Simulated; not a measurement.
# F2S2 (SMILES FS(F)=S): what the fields show

```yaml
atoms:
  - { symbol: F, position_ang: [-0.6061, 1.2208, 0.4436] }
  - { symbol: F, position_ang: [0.2088, -0.6392, 1.5976] }
  - { symbol: S, position_ang: [-0.9360, -0.3713, 0.4741] }
  - { symbol: S, position_ang: [-0.3450, -1.1088, -1.1318] }
```

Geometry: r2SCAN-D4/def2-TZVP.

Level of theory: isolated molecule in a Gaussian basis; Kohn-Sham density functional theory, functional PBE0.

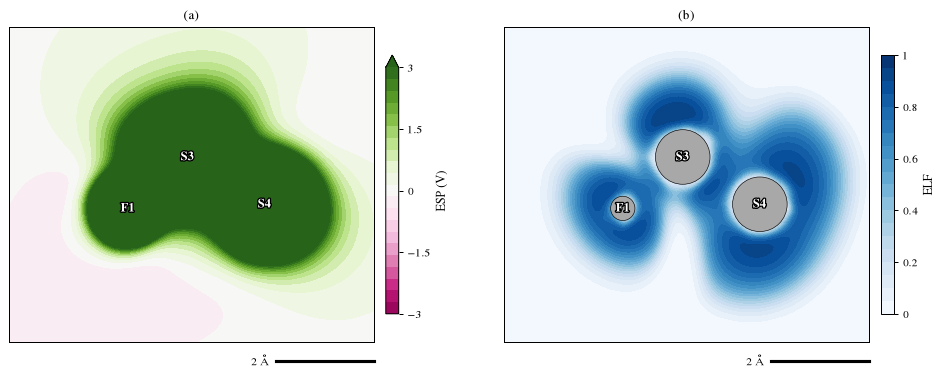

Figure 1. (a) molecular electrostatic potential; (b) ELF on the plane of atoms F1, S3 and S4. Grey discs cover the atomic cores in the ELF map.

What do the fields say about this system?

Atoms in the plane: F and S.
S–F (1.63 Å): the ELF peaks at about 0.80 between the atoms; a shared but strongly polarised pair.
S–S (1.86 Å): the ELF peaks at about 0.85 between the atoms, as expected for localised, covalent bonding.
The ELF also peaks beside S4, F1 and S3, away from the bonds: lone-pair regions.
In this plane, outside the dense part of the molecule, the potential is most negative (−0.4 V) near F1.

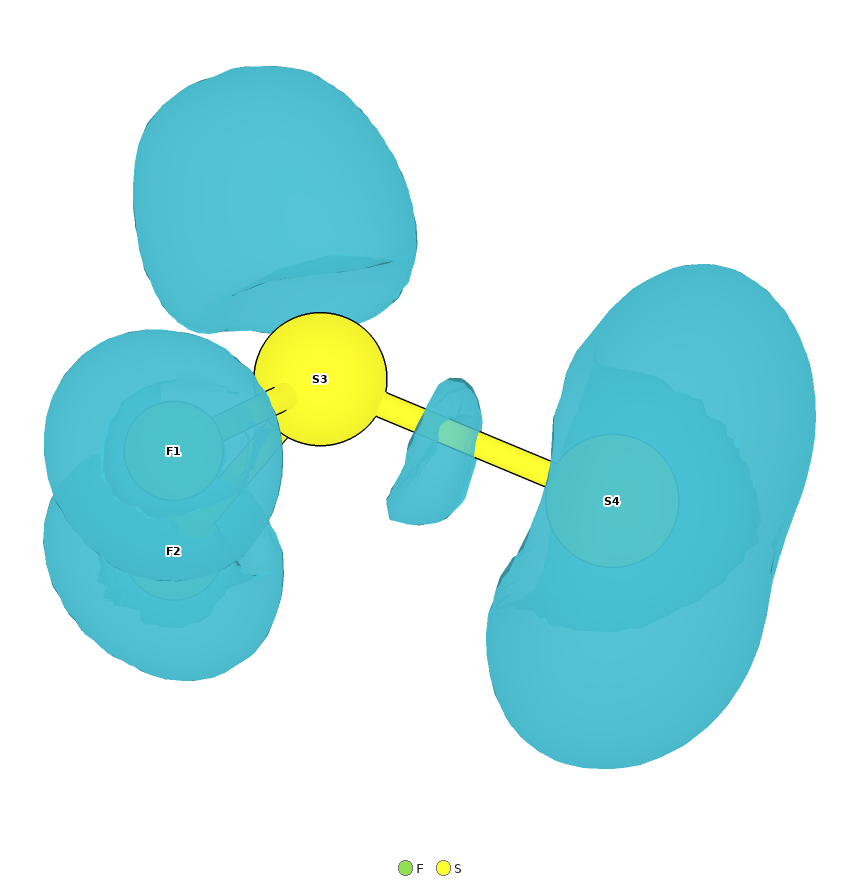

Figure 2. Isosurface of the electron localisation function at 0.8 (cyan), seen from one side. Only the valence region is drawn (cores and ρ < 0.01 e/Å³ removed).

Identify the bonds, lone pairs and shells in this picture.

The surface consists of one region between bonded S–S atoms (shared pairs), one ring or bowl of non-bonding electrons around S, one lobe on S, pointing away from the bonds (lone pairs) and two regions wrapped around F (its lone pairs, merged into a ring or cap).

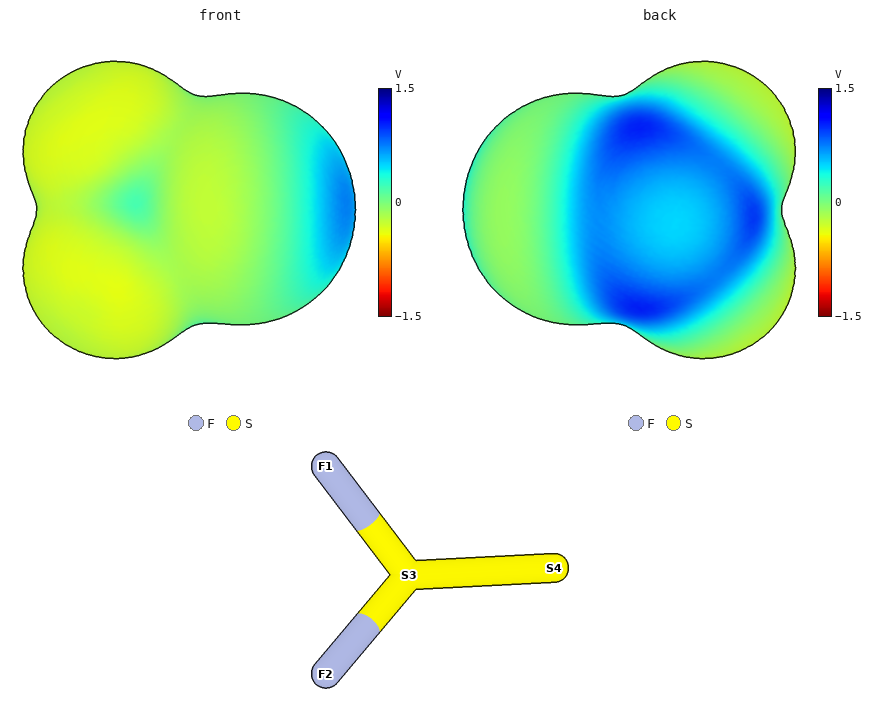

Figure 3. The electrostatic potential painted on the density surface at 0.001 e/bohr³, seen from the front and from behind; the colour scale runs from red (negative) to blue (positive). The bare structure is drawn below in the same view.

Where is the surface potential most negative and most positive?

The most negative region (about −0.4 V) lies over F1 and F2, the most positive (about +1.0 V) over S3.

What dipole moment does the calculation give?

Its dipole moment is 1.05 D.

Run time: the run behind this (4 atoms in its input) took 3.3 s on 2 threads of Arm Neoverse V2. Launch command: `dft run input.yaml --threads 2 --pin off --max-ram 4350MiB --events-out events.jsonl --progress --plain --runs-dir runs`. The host was shared, so the time is rough. The program was a development build.
